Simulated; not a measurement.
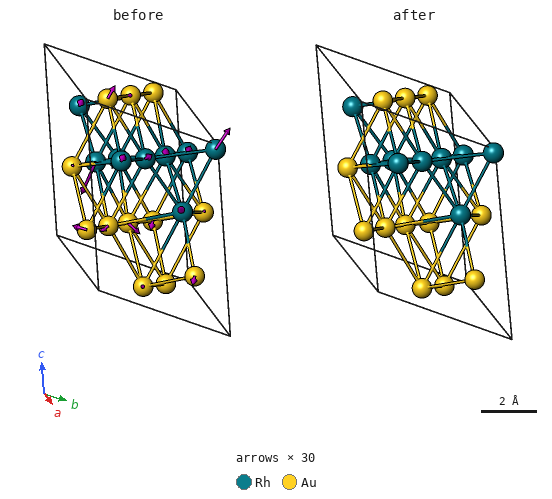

The structure of solid RhAu (a generated structure, set up in Cm) (coarse preliminary run) before (left) and after (right) a relaxation, at one scale. The purple arrows give the displacements (the part carried along by the change of the cell is left out), 30 times their true length.

The picture is a ball-and-stick view of the cell of the calculation, seen slightly off an axis.

Case: elements placed on the fcc lattice with like neighbours, relaxed further on a centred mesh.

The calculation used DFT PBE, scalar-relativistic, plane waves, PAW.

Input file:
```yaml
crystal:
  lattice:
    - [-4.043409161, 3.7835736233, -4.0661927767]
    - [4.0434234405, 3.7836566333, 4.0662615073]
    - [4.1695923646, -3.7836423539, -4.192444711]
  atoms:
    - { symbol: Rh, position: [0.2342315963, 0.9883800578, 0.7370975804] }
    - { symbol: Rh, position: [0.9978510285, 0.2414671935, 0.7342310052] }
    - { symbol: Rh, position: [0.7496987114, 0.5038440285, 0.7370840895] }
    - { symbol: Rh, position: [0.2595220657, 0.2627545222, 0.5213107868] }
    - { symbol: Rh, position: [0.4936910596, 0.7373151983, 0.7342141998] }
    - { symbol: Rh, position: [0.0159188677, 0.5123401223, 0.5272509822] }
    - { symbol: Rh, position: [0.763861486, 0.762055249, 0.5249710331] }
    - { symbol: Rh, position: [0.9861878181, 0.9845496053, 0.9697716112] }
    - { symbol: Au, position: [0.5034591653, 0.0031103403, 0.5056056314] }
    - { symbol: Au, position: [0.7638242584, 0.0089554731, 0.2509935643] }
    - { symbol: Au, position: [0.50212335, 0.2565350634, 0.2550210212] }
    - { symbol: Au, position: [0.2430280776, 0.4881360983, 0.2509877513] }
    - { symbol: Au, position: [0.9994383993, 0.7538446305, 0.2550127719] }
    - { symbol: Au, position: [0.7454525766, 0.2429612, 0.9874642956] }
    - { symbol: Au, position: [0.4981070128, 0.4970884233, 0.9942223743] }
    - { symbol: Au, position: [0.2481935858, 0.749314816, 0.9965536721] }
  symmetry: { detect: false }
basis:
  ecutwfc: 420
kpoints:
  mp_grid: { grid: [4, 4, 4] }
hamiltonian:
  xc: pbe
scf:
  occupations: { method: gaussian, width: 0.1 }
  lower_state_search: "off"
output:
  forces: true
  stress: true
  eigenvalues: true
relax:
  adjacent_minimum: "off"
  f_tol: 0.04
  max_steps: 25
  cell: { stress_tol: 0.3 }
```

Run as
```bash
dft run input.yaml --threads 4 --pin off --max-ram 9216MiB --backend cpu --events-out ev --progress --plain --runs-dir out
```

**What changed between the two?**

Over 3 accepted moves (4 points after the start) the energy falls by 4.5 meV per atom. Largest force component: 0.12 eV/Å at the start, 0.03 eV/Å at the end. The pressure goes from 0.55 to −0.06 GPa. The SCF was repeated once at an unchanged geometry on a basis and grid sized afresh for the cell, which shifted the energy by less than 0.05 meV per atom at most. Rh4 moves most relative to the cell: 0.048 Å along [−2 −1 −3]. By element the largest moves are Rh 0.048 Å, Au 0.021 Å. The volume changes by +0.1 %, with a = b 6.870 → 6.882 Å (+0.2 %), c 7.020 → 6.994 Å (−0.4 %), α 107.5° → 108.8°, β 107.0° → 108.1°, γ 113.2° → 110.8°. Near-neighbour distances that change, for instance: Rh6–Au14 3.192 → 3.097 Å, Rh1–Au11 3.063 → 2.987 Å, Rh2–Au12 3.057 → 2.982 Å, Rh1–Rh4 2.737 → 2.793 Å. The space group stays Cm (No. 8).

The PBE cell relaxation behind this (16 atoms in its input) took 1.9 min of wall time on 4 threads of Intel Xeon 6975P-C (Granite Rapids), with a peak memory of 1.9 GiB. The host was shared, and the program was a development build.
